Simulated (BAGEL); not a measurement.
# One shape, several levels: Si2H6 (SMILES [SiH3][SiH3])

Aim: a comparison of 6 runs (HF/def2-SVP, B3LYP/6-31G*, PBE0/def2-SVP, RI-MP2/6-31+G*, CIS/ANO-RCC-VDZP) of Si2H6. 

Program for the calculation: BAGEL 1.2.2.

1 further run of the same task is left out (it didn't finish).

### 1 The molecule

The species is Si2H6 (8 atoms), meant as a singlet with charge 0. SMILES: `[SiH3][SiH3]`. The shape is that of a PBE0-D4/def2-TZVP optimisation.

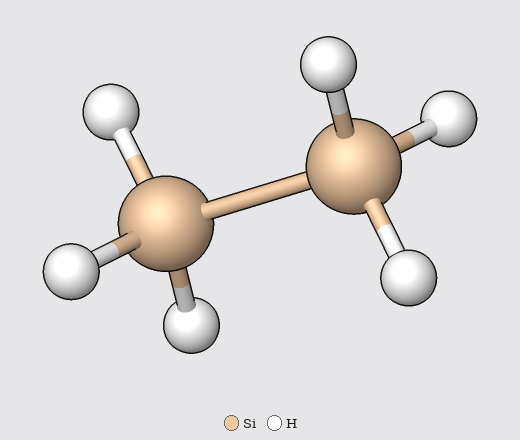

Viewed from a chosen angle; silicon light orange, hydrogen white.

### 2 The energy at HF/def2-SVP (run 1)

input.json reads:

```json
{ "bagel" : [

{
  "title" : "molecule",
  "basis" : "svp",
  "df_basis" : "qzvpp-jkfit",
  "geometry" : [
    { "atom" : "Si", "xyz" : [ -0.64345175,  0.92634375, -1.89898578 ] },
    { "atom" : "Si", "xyz" : [  0.68691545, -0.95317786,  1.87271859 ] },
    { "atom" : "H", "xyz" : [  1.57584262,  1.79183831, -3.39186942 ] },
    { "atom" : "H", "xyz" : [ -2.10307620, -0.91443847, -3.44289203 ] },
    { "atom" : "H", "xyz" : [ -2.28278916,  3.14469324, -1.35663438 ] },
    { "atom" : "H", "xyz" : [  2.15239806,  0.88552566,  3.41341230 ] },
    { "atom" : "H", "xyz" : [  2.32077265, -3.17568475,  1.33036719 ] },
    { "atom" : "H", "xyz" : [ -1.53256789, -1.81262530,  3.36862579 ] }
  ]
},
{
  "title" : "hf",
  "df" : false
},
{
  "title" : "print",
  "file" : "orbitals.molden",
  "orbitals" : true
}

]}
```

The run is started by

```console
BAGEL_NUM_THREADS=1 BAGEL input.json > input.out
```

Output:

```text
* using 1 threads per process

  ===============================================================
  ===============================================================

  *** Geometry ***

  { "atom" : "Si", "xyz" : [     -0.643452,      0.926344,     -1.898986 ] },
  { "atom" : "Si", "xyz" : [      0.686915,     -0.953178,      1.872719 ] },
  { "atom" : "H", "xyz" : [      1.575843,      1.791838,     -3.391869 ] },
  { "atom" : "H", "xyz" : [     -2.103076,     -0.914438,     -3.442892 ] },
  { "atom" : "H", "xyz" : [     -2.282789,      3.144693,     -1.356634 ] },
  { "atom" : "H", "xyz" : [      2.152398,      0.885526,      3.413412 ] },
  { "atom" : "H", "xyz" : [      2.320773,     -3.175685,      1.330367 ] },
  { "atom" : "H", "xyz" : [     -1.532568,     -1.812625,      3.368626 ] },

  Number of auxiliary basis functions:      364

  Since a DF basis is specified, we compute 2- and 3-index integrals:
    o Being stored without compression. Storage requirement is 0.013 GB

  Number of basis functions:       66
  Number of electrons      :       34

    * METHOD: MOLECULE                             0.12

  *** RHF ***

  === Nuclear Repulsion ===
    90.7730811693

      * DIIS with orbital gradients will be used.

  === RHF iteration (svp) ===
      0       -577.49211228          0.02521015           0.21
      1       -580.85230683          0.02715371           0.22
      2       -581.10753180          0.01039722           0.20
      3       -581.15582473          0.00214109           0.20
      4       -581.15837027          0.00021173           0.20
      5       -581.15841303          0.00004279           0.20
      6       -581.15841432          0.00000664           0.20
      7       -581.15841435          0.00000180           0.19
      8       -581.15841435          0.00000048           0.18
      9       -581.15841435          0.00000012           0.18
     10       -581.15841435          0.00000002           0.17
     11       -581.15841435          0.00000001           0.18
    * SCF iteration converged.

    * Permanent dipole moment:
           (    0.000052,    -0.000056,    -0.000061) a.u.

    * METHOD: HF                                   2.47

    * METHOD: PRINT                                0.02

  ===============================================================
```

It took 3.3 s on 1 thread of AMD EPYC 7R43 (Zen 3), shared host; peak memory 0.077 GiB.

### 3 Energy and gradient at B3LYP/6-31G(d) (density fitting with qzvpp-jkfit, spherical functions) (run 2)

input.json reads:

```json
{ "bagel" : [

{
  "title" : "molecule",
  "basis" : "6-31gs.json",
  "df_basis" : "qzvpp-jkfit",
  "angstrom" : true,
  "geometry" : [
    { "atom" : "Si", "xyz" : [      -0.340500,       0.490200,      -1.004900 ] },
    { "atom" : "Si", "xyz" : [       0.363500,      -0.504400,       0.991000 ] },
    { "atom" : "H", "xyz" : [       0.833900,       0.948200,      -1.794900 ] },
    { "atom" : "H", "xyz" : [      -1.112900,      -0.483900,      -1.821900 ] },
    { "atom" : "H", "xyz" : [      -1.208000,       1.664100,      -0.717900 ] },
    { "atom" : "H", "xyz" : [       1.139000,       0.468600,       1.806300 ] },
    { "atom" : "H", "xyz" : [       1.228100,      -1.680500,       0.704000 ] },
    { "atom" : "H", "xyz" : [      -0.811000,      -0.959200,       1.782600 ] }
  ]
},

{
  "title" : "force",
  "method" : [
    { "title" : "ks", "xc_func" : "b3lyp" }
  ]
}

]}
```

The basis set 6-31G* is read from a file made from the Basis Set Exchange's data (not shown).

The run is started by

```console
BAGEL_NUM_THREADS=1 BAGEL input.json > input.out
```

Output:

```text
* using 1 threads per process

  ===============================================================
  ===============================================================

  *** Geometry ***

  { "atom" : "Si", "xyz" : [     -0.643452,      0.926344,     -1.898986 ] },
  { "atom" : "Si", "xyz" : [      0.686915,     -0.953178,      1.872719 ] },
  { "atom" : "H", "xyz" : [      1.575843,      1.791838,     -3.391869 ] },
  { "atom" : "H", "xyz" : [     -2.103076,     -0.914438,     -3.442892 ] },
  { "atom" : "H", "xyz" : [     -2.282789,      3.144693,     -1.356634 ] },
  { "atom" : "H", "xyz" : [      2.152398,      0.885526,      3.413412 ] },
  { "atom" : "H", "xyz" : [      2.320773,     -3.175685,      1.330367 ] },
  { "atom" : "H", "xyz" : [     -1.532568,     -1.812625,      3.368626 ] },

  Number of auxiliary basis functions:      364

  Since a DF basis is specified, we compute 2- and 3-index integrals:
    o Being stored without compression. Storage requirement is 0.007 GB

  Number of basis functions:       48
  Number of electrons      :       34

    * METHOD: MOLECULE                             0.13

  The gradients will be computed analytically.

  *** Kohn-Sham DFT ***

    * Removing 11797 points whose weight is below 1.00e-10
    * Grid points: 107451

  === Nuclear Repulsion ===
    90.7730811600

       - DIIS with orbital gradients will be used.

  === KS iteration (b3lyp / 6-31gs.json) ===
      0       -569.00986132          0.14385807           0.24
      1       -578.78375265          0.07763110           0.23
      2       -578.43461861          0.12896122           0.28
      3       -582.33050462          0.02701041           0.23
      4       -582.57468937          0.00462346           0.23
      5       -582.57880358          0.00092548           0.23
      6       -582.57918681          0.00010978           0.23
      7       -582.57918943          0.00001108           0.27
      8       -582.57918946          0.00000191           0.24
      9       -582.57918946          0.00000033           0.23
     10       -582.57918946          0.00000003           0.23
     11       -582.57918946          0.00000000           0.23
    * SCF iteration converged.

    * Permanent dipole moment:
           (    0.000048,    -0.000051,    -0.000056) a.u.

  * Nuclear energy gradient

    o Atom   0
        x          0.0001902547
        y         -0.0002942201
        z          0.0005900112
    o Atom   1
        x         -0.0002098949
        y          0.0003150885
        z         -0.0005671219
    o Atom   2
        x         -0.0001135011
        y         -0.0003588157
        z          0.0006917324
    o Atom   3
        x          0.0003759281
        y         -0.0000009644
        z          0.0007027760
    o Atom   4
        x          0.0003949620
        y         -0.0005474000
        z          0.0004244461
    o Atom   5
        x         -0.0003770156
        y         -0.0000094966
        z         -0.0007145833
    o Atom   6
        x         -0.0003881467
        y          0.0005311802
        z         -0.0004253283
    o Atom   7
        x          0.0001274644
        y          0.0003643642
        z         -0.0007020915
  * Gradient computed with                              3.86

    * METHOD: FORCE                                7.20

  ===============================================================
```

Wall time 8.1 s (1 thread of AMD EPYC 7R43 (Zen 3), shared host); peak memory 0.65 GiB.

Runs 3 to 4 aren't shown in full; the table further down has their settings and results.

### 4 Energy and forces at RI-MP2/6-31+G(d) (density fitting with qzvpp-jkfit, cc-pv5z-ri for correlation, spherical functions) (run 5)

input.json reads:

```json
{ "bagel" : [

{
  "title" : "molecule",
  "basis" : "6-31+gs.json",
  "df_basis" : "qzvpp-jkfit",
  "angstrom" : true,
  "geometry" : [
    { "atom" : "Si", "xyz" : [   -0.340500,    0.490200,   -1.004900 ] },
    { "atom" : "Si", "xyz" : [    0.363500,   -0.504400,    0.991000 ] },
    { "atom" : "H", "xyz" : [    0.833900,    0.948200,   -1.794900 ] },
    { "atom" : "H", "xyz" : [   -1.112900,   -0.483900,   -1.821900 ] },
    { "atom" : "H", "xyz" : [   -1.208000,    1.664100,   -0.717900 ] },
    { "atom" : "H", "xyz" : [    1.139000,    0.468600,    1.806300 ] },
    { "atom" : "H", "xyz" : [    1.228100,   -1.680500,    0.704000 ] },
    { "atom" : "H", "xyz" : [   -0.811000,   -0.959200,    1.782600 ] }
  ]
},
{
  "title" : "force",
  "method" : [
    { "title" : "mp2", "ncore" : 10, "aux_basis" : "cc-pv5z-ri" }
  ]
}

]}
```

The basis set 6-31+G* is read from a file made from the Basis Set Exchange's data (not shown).

The run is started by

```console
BAGEL_NUM_THREADS=1 BAGEL input.json > input.out
```

Output:

```text
* using 1 threads per process

  ===============================================================
  ===============================================================

  *** Geometry ***

  { "atom" : "Si", "xyz" : [     -0.643452,      0.926344,     -1.898986 ] },
  { "atom" : "Si", "xyz" : [      0.686915,     -0.953178,      1.872719 ] },
  { "atom" : "H", "xyz" : [      1.575843,      1.791838,     -3.391869 ] },
  { "atom" : "H", "xyz" : [     -2.103076,     -0.914438,     -3.442892 ] },
  { "atom" : "H", "xyz" : [     -2.282789,      3.144693,     -1.356634 ] },
  { "atom" : "H", "xyz" : [      2.152398,      0.885526,      3.413412 ] },
  { "atom" : "H", "xyz" : [      2.320773,     -3.175685,      1.330367 ] },
  { "atom" : "H", "xyz" : [     -1.532568,     -1.812625,      3.368626 ] },

  Number of auxiliary basis functions:      364

  Since a DF basis is specified, we compute 2- and 3-index integrals:
    o Being stored without compression. Storage requirement is 0.009 GB

  Number of basis functions:       56
  Number of electrons      :       34

    * METHOD: MOLECULE                             0.12

  The gradients will be computed analytically.

  *** RHF ***

  === Nuclear Repulsion ===
    90.7730811600

      * DIIS with orbital gradients will be used.

  === RHF iteration (6-31+gs.json) ===
      0       -581.26667836          0.01034353           0.02
      1       -581.30122474          0.00291735           0.02
      2       -581.30463372          0.00027482           0.02
      3       -581.30467779          0.00003859           0.02
      4       -581.30467886          0.00000861           0.02
      5       -581.30467892          0.00000101           0.02
      6       -581.30467892          0.00000026           0.02
      7       -581.30467892          0.00000003           0.02
      8       -581.30467892          0.00000000           0.02
    * SCF iteration converged.

    * Permanent dipole moment:
           (    0.000059,    -0.000063,    -0.000068) a.u.

  === DF-MP2 calculation ===

    * freezing 10 orbitals
  Number of auxiliary basis functions:     1006

  Since a DF basis is specified, we compute 2- and 3-index integrals:
    o Being stored without compression. Storage requirement is 0.025 GB

  Number of basis functions:       56
  Number of electrons      :       34

      MP2 correlation energy:   -0.1605689118

    * Permanent dipole moment: MP2 unrelaxed
           (    0.000057,    -0.000061,    -0.000067) a.u.

  === Z-vector iteration ===

      0     0.00021567297575           0.00
      1     0.00003779677999           0.00
      2     0.00000552907326           0.00
      3     0.00000080575334           0.00
      4     0.00000011973058           0.00
      5     0.00000001812008           0.00
      6     0.00000000141781           0.00

    * Permanent dipole moment: MP2 relaxed
           (    0.000049,    -0.000052,    -0.000057) a.u.

  * Nuclear energy gradient

    o Atom   0
        x          0.0003358525
        y         -0.0004983789
        z          0.0010000060
    o Atom   1
        x         -0.0003564546
        y          0.0005204496
        z         -0.0009759459
    o Atom   2
        x          0.0005708740
        y          0.0001974629
        z         -0.0003314575
    o Atom   3
        x         -0.0003399649
        y         -0.0004741437
        z         -0.0003397257
    o Atom   4
        x         -0.0003895518
        y          0.0005231551
        z          0.0001761440
    o Atom   5
        x          0.0003416301
        y          0.0004622748
        z          0.0003259816
    o Atom   6
        x          0.0003940494
        y         -0.0005418398
        z         -0.0001770911
    o Atom   7
        x         -0.0005564347
        y         -0.0001889800
        z          0.0003220886

    * METHOD: FORCE                                4.50

  ===============================================================
```

It took 5.1 s on 1 thread of AMD EPYC 7R43 (Zen 3), shared host; peak memory 0.18 GiB.

### 5 The vertical excitations at CIS/ANO-RCC-VDZP (DKH2, density fitting with svp-jkfit) (run 6)

input.json reads:

```json
{ "bagel" : [

{
  "title" : "molecule",
  "basis" : "ano-rcc-vdzp.json",
  "df_basis" : "svp-jkfit",
  "dkh" : "true",
  "geometry" : [
    { "atom" : "Si", "xyz" : [    -0.64345175,     0.92634375,    -1.89898578 ] },
    { "atom" : "Si", "xyz" : [     0.68691545,    -0.95317786,     1.87271859 ] },
    { "atom" : "H", "xyz" : [     1.57584262,     1.79183831,    -3.39186942 ] },
    { "atom" : "H", "xyz" : [    -2.10307620,    -0.91443847,    -3.44289203 ] },
    { "atom" : "H", "xyz" : [    -2.28278916,     3.14469324,    -1.35663438 ] },
    { "atom" : "H", "xyz" : [     2.15239806,     0.88552566,     3.41341230 ] },
    { "atom" : "H", "xyz" : [     2.32077265,    -3.17568475,     1.33036719 ] },
    { "atom" : "H", "xyz" : [    -1.53256789,    -1.81262530,     3.36862579 ] }
  ]
},

{ "title" : "hf" },

{ "title" : "cis", "nstate" : 5 }

]}
```

The basis set ANO-RCC-VDZP is read from a file made from the Basis Set Exchange's data (not shown).

The run is started by

```console
BAGEL_NUM_THREADS=1 BAGEL input.json > input.out
```

Output:

```text
* using 1 threads per process

  ===============================================================
  ===============================================================

  *** Geometry ***

  { "atom" : "Si", "xyz" : [     -0.643452,      0.926344,     -1.898986 ] },
  { "atom" : "Si", "xyz" : [      0.686915,     -0.953178,      1.872719 ] },
  { "atom" : "H", "xyz" : [      1.575843,      1.791838,     -3.391869 ] },
  { "atom" : "H", "xyz" : [     -2.103076,     -0.914438,     -3.442892 ] },
  { "atom" : "H", "xyz" : [     -2.282789,      3.144693,     -1.356634 ] },
  { "atom" : "H", "xyz" : [      2.152398,      0.885526,      3.413412 ] },
  { "atom" : "H", "xyz" : [      2.320773,     -3.175685,      1.330367 ] },
  { "atom" : "H", "xyz" : [     -1.532568,     -1.812625,      3.368626 ] },

  Number of auxiliary basis functions:      364

  Since a DF basis is specified, we compute 2- and 3-index integrals:
    o Being stored without compression. Storage requirement is 0.013 GB

  Number of basis functions:       66
  Number of electrons      :       34

    * METHOD: MOLECULE                             0.38

  *** RHF ***

  === Nuclear Repulsion ===
    90.7730811693

      * DIIS with orbital gradients will be used.

  === RHF iteration (ano-rcc-vdzp.json) ===
      0       -582.52199657          0.00981695           0.03
      1       -582.56960503          0.00279883           0.04
      2       -582.57467562          0.00049212           0.04
      3       -582.57482882          0.00011574           0.04
      4       -582.57483919          0.00001714           0.03
      5       -582.57483938          0.00000176           0.03
      6       -582.57483938          0.00000039           0.03
      7       -582.57483938          0.00000004           0.03
      8       -582.57483938          0.00000000           0.03
    * SCF iteration converged.

    * Permanent dipole moment:
           (    0.000050,    -0.000054,    -0.000059) a.u.

    * METHOD: HF                                   0.99

  === CIS iteration ===

        0     0     0.32930494     0.00185563      0.03
        0     1     0.33209893     0.00315718      0.00
        0     2     0.33210296     0.00315717      0.00
        0     3     0.35171334     0.00230893      0.00
        0     4     0.40015216     0.00215225      0.00

        1     0     0.30760127     0.00104177      0.03
        1     1     0.30760475     0.00104178      0.00
        1     2     0.31967245     0.00052188      0.00
        1     3     0.33482122     0.00083228      0.00
[... 75 lines of this table left out ...]
       14 *   1     0.30559352     0.00000082      0.00
       14 *   2     0.31891312     0.00000041      0.00
       14 *   3     0.33261034     0.00000029      0.00
       14     4     0.36963653     0.00000060      0.00

    * CIS converged

    * Permanent dipole moment: Transition 0 -> 0
           (    0.279145,    -0.223775,    -0.209882) a.u.

    * Permanent dipole moment: Transition 0 -> 1
           (    0.280254,     0.301416,     0.051343) a.u.

    * Permanent dipole moment: Transition 0 -> 2
           (    0.000039,    -0.000043,     0.000031) a.u.

    * Permanent dipole moment: Transition 0 -> 3
           (   -0.479706,     0.677817,    -1.360113) a.u.

    * Permanent dipole moment: Transition 0 -> 4
           (   -0.000341,    -0.000507,    -0.000139) a.u.

    * METHOD: CIS                                  0.41

  ===============================================================
```

Run time: 2.5 s. Hardware: 1 thread of AMD EPYC 7R43 (Zen 3), shared host; peak memory 0.14 GiB.

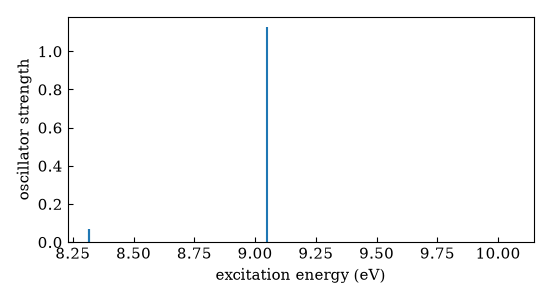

Vertical excitations as sticks.

The roots found:

| excited state | energy (eV) | strength |
| --- | --- | --- |
| 1 | 8.316 | 0.0701 |
| 2 | 8.316 | 0.0701 |
| 3 | 8.678 | 0.0000 |
| 4 | 9.051 | 1.1262 |
| 5 | 10.058 | 0.0000 |

### 6 All runs side by side

| run | level | integral approximation | task | energy (Eh) | dipole moment (D) | wall time |
| --- | --- | --- | --- | --- | --- | --- |
| 1 | HF/def2-SVP | none | energy | -581.158414 | 0.00 | 3.3 s |
| 2 | B3LYP/6-31G* (density fitting with qzvpp-jkfit, spherical functions) | qzvpp-jkfit | gradient | -582.579189 | 0.00 | 8.1 s |
| 3 | B3LYP/6-31G* (density fitting with qzvpp-jkfit, Cartesian functions) | qzvpp-jkfit | gradient | -582.582701 | 0.00 | 8.1 s |
| 4 | PBE0/def2-SVP (density fitting with qzvpp-jkfit) | qzvpp-jkfit | energy | -582.134187 | 0.00 | 4.5 s |
| 5 | RI-MP2/6-31+G* (density fitting with qzvpp-jkfit, cc-pv5z-ri for correlation, spherical functions) | qzvpp-jkfit | gradient | -581.465248 | 0.00 | 5.1 s |
| 6 | CIS/ANO-RCC-VDZP (DKH2, density fitting with svp-jkfit) | svp-jkfit | excited | -582.574839 | – | 2.5 s |

### 7 Summary of results

```
                                quantity          value
run 6: ground-state or mean-field energy  -582.57484 Eh
         run 6: lowest excitation energy        8.32 eV
```

**Reading.** Totals of different functionals can't be ranked against each other. Some runs of one species differ in core potentials or relativity; totals across that change don't compare. All runs together took 32 s, the longest 8.1 s.
